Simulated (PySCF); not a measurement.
**C4H8Si (SMILES C#C[SiH2]CC): density, localisation and related maps**

```xyz
13

C     2.3691    1.4542    0.1701
C     1.6830    0.4548    0.0592
Si    0.6075   -1.0321   -0.0851
C    -0.9974   -0.7368    0.8528
C    -1.7846    0.4790    0.3729
H     2.9800    2.3343    0.2661
H     1.3433   -2.2069    0.4718
H     0.3413   -1.2735   -1.5365
H    -0.7354   -0.6362    1.9203
H    -1.6042   -1.6558    0.7745
H    -2.6951    0.6346    0.9725
H    -2.0974    0.3694   -0.6779
H    -1.1821    1.3985    0.4403
```

Geometry: PBE0-D3(BJ)/def2-SVP.

Theory: CAM-B3LYP/def2-SVPD, SCF density, gas phase in PySCF.

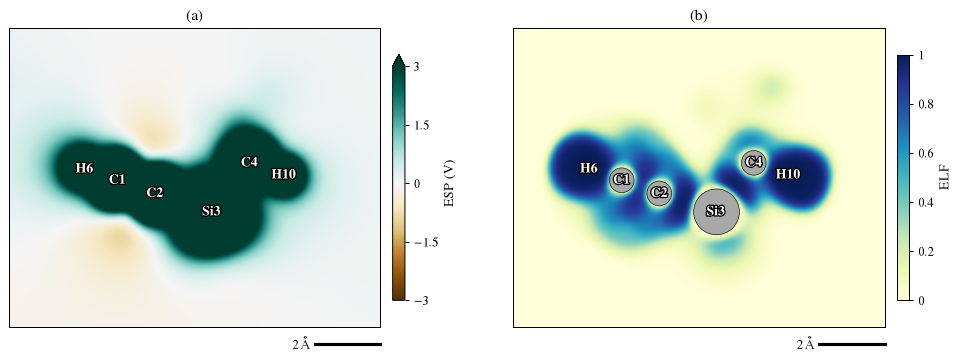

Figure 1. (a) electrostatic potential; (b) ELF on the plane of atoms Si3, C4 and H10. Grey discs cover the atomic cores in the ELF map.

### Describe what can be read from this map.

The plane passes through C, Si and H nuclei.
C–C (1.22 Å): the ELF peaks at about 0.85 between the atoms; a short, multiple covalent bond.
C–Si (1.84 Å): the ELF peaks at about 1 between the atoms: a shared electron pair.
C–H (1.08 Å): the ELF climbs to about 1 towards the hydrogen, as it does in any bond to H: an ordinary covalent bond to hydrogen.
C–Si (1.88 Å): the ELF peaks at about 0.95 between the atoms; a shared electron pair.
In this plane, outside the dense part of the molecule, the potential is most negative (−0.9 V) near C2.

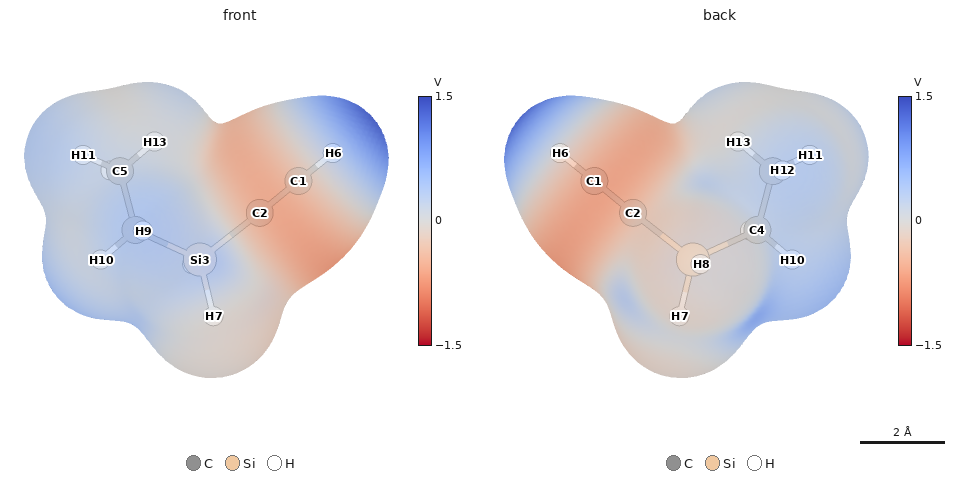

Figure 2. The electrostatic potential painted on the density surface at 0.001 e/bohr³, seen from the front and from behind; red is negative and blue positive.

### Describe the electrostatic potential map.

The most negative region (about −0.7 V, or −16 kcal/mol for a unit charge) lies over C1 and C2, the most positive (about +1.3 V, or +30 kcal/mol for a unit charge) over H6.

Run time: the TDDFT CAM-B3LYP/def2-SVPD run behind this (13 atoms in its input) needed 94 s on one thread of Arm Neoverse V1, with a peak memory of 0.93 GiB. The host was shared, so the time is rough.
